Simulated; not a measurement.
# Reading g(r): 68TiO₂–32SiO₂ (mol %) glass

A 68TiO₂–32SiO₂ (mol %) glass at 3.11 g/cm³. 84 atoms were melted at 4000 K with the pair potential of Pedone and co-workers (2006) and cooled to 300 K at 10 K/ps. After that the atoms were relaxed with PBE in the fixed cell. g(r) compares the number of pairs at each distance with that of a uniform spread of atoms; distances are smeared by 0.05 Å.

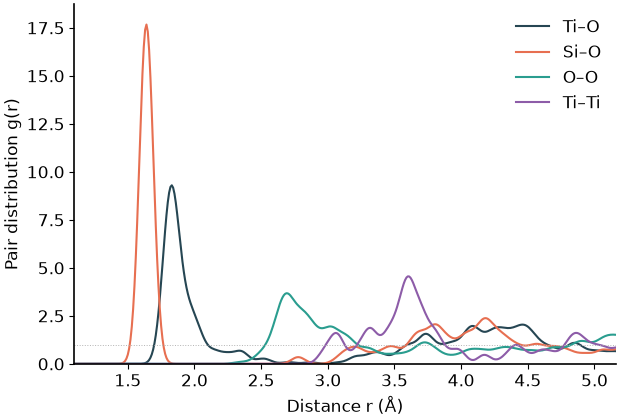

**Which pair of atoms stands closest, and where is its first peak?** Si–O, at 1.64 Å.

**How many O neighbours has a Ti atom, and does the number depend on a cutoff?** g(r) of Ti–O peaks at 1.8 Å. Counted to 3.0 Å, a Ti atom has 5.1 O neighbours on average, and 0.1 Å more makes that 5.2.

Unless a measurement is named, the values are calculated.

Cost of the run (relaxation of atoms, PBE, Ti19Si9O56, 84 atoms, k-mesh 1×1×1, cutoff 420 eV): 2.5 min of wall time on 4 threads of Arm Neoverse V1, shared host.
